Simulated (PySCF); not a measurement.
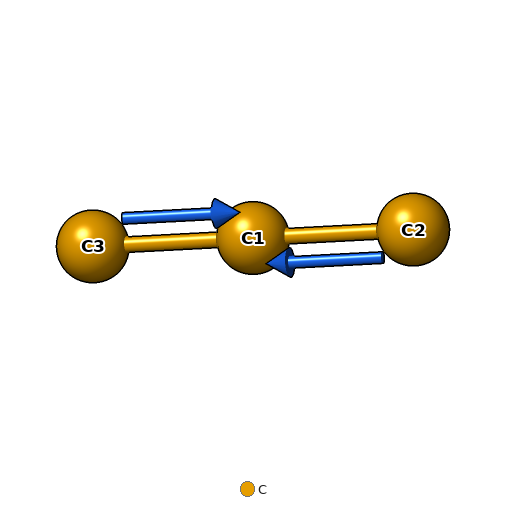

The arrows show one normal mode. Harmonic vibrations computed with RKS-based B3LYP, C def2-TZVP; non-relativistic; density fitting (PySCF 2.14.0) at a stationary point of the same level.

Describe the motion.

Answer. Mostly in-phase stretching of 2 C–C bonds.

Estimate its harmonic wavenumber.

Answer. 1243 cm⁻¹, symmetry σg+ in D∞h, infrared intensity 0.0 km/mol; it is mode 3 of 4 counted from the lowest.

The PySCF run behind this (3 atoms in its input) needed 8.1 s of wall time on 2 threads of Arm Neoverse V1. The host was shared, so the time is rough.
